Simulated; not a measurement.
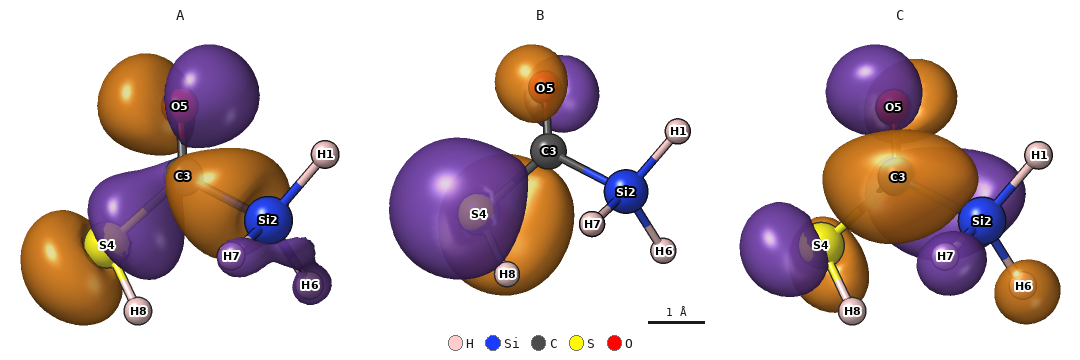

*CH4OSSi. Three frontier orbitals at ±0.1 Å⁻³ᐟ² (orange and purple are the two phases), in no order.*

The reactant side of a reaction path; geometry: PBE0-D4/def2-TZVP.

These are results of an electronic-structure code, RKS PBE0-D4/def2-TZVPP, not measurements.

The calculation's input:

```
crystal:
  periodic: [false, false, false]
  atoms:
    - {symbol: H, position_ang: [-0.529803, -0.197642, -2.191796]}
    - {symbol: Si, position_ang: [0.125766, -0.453010, -0.890156]}
    - {symbol: C, position_ang: [-0.579519, 0.789612, 0.402016]}
    - {symbol: S, position_ang: [0.050353, 0.673095, 2.078689]}
    - {symbol: O, position_ang: [-1.402897, 1.618899, 0.132357]}
    - {symbol: H, position_ang: [-0.145819, -1.829813, -0.405029]}
    - {symbol: H, position_ang: [1.594233, -0.249211, -0.972620]}
    - {symbol: H, position_ang: [0.887787, -0.351931, 1.846440]}
basis:
  gaussian: {orbitals: def2-TZVPP}
hamiltonian: {xc: pbe0, dispersion: d4}
output: {orbitals: {seedname: orbitals}}
```

Command:

```sh
dft run in.yaml --threads 4 --pin off --events-out ev --progress --plain --max-ram 9574MiB
```

### Which picture is the HOMO−1, the HOMO and the LUMO?

B is the HOMO−1 (−8.02 eV). By Hirshfeld shares it lies mainly on S4 (about 75 %) and O5 (about 10 %); largely a lone pair of S4. A is the HOMO (−7.38 eV). Its weight (Hirshfeld) is mainly on O5 (about 45 %), S4 (about 20 %), C3 (about 15 %) and Si2 (about 15 %). C is the LUMO (−1.49 eV). Its weight (Hirshfeld) is mainly on C3 (about 35 %), O5 (about 25 %), Si2 (about 15 %) and S4 (about 15 %); π-antibonding (π*) across C3–O5.

### What is the HOMO–LUMO gap?

5.89 eV between the orbital energies.

Time and hardware: the PBE0-D4/def2-TZVPP run behind this (8 atoms in its input) needed 1 s of wall time on 4 threads of Intel Xeon 6975P-C. The host was shared, so the time is rough. The program was a development build.
